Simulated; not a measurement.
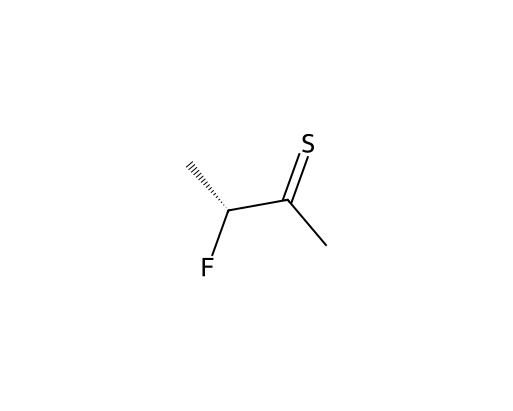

Simulated data, not a measurement (program: the program).

2D structure.

Q: Transcribe the drawing into SMILES.

A: CC(=S)[C@@H](C)F

Q: What is the molecular formula?

A: C4H7FS.

Q: An optimisation with PBE-D4/def2-SVP gave a structure of which point group?

A: C1.

Cost: the run behind this (13 atoms in its input) took 26 s of wall time on 2 threads of AMD EPYC 7R13. The host was shared with other jobs. The program was a development build.
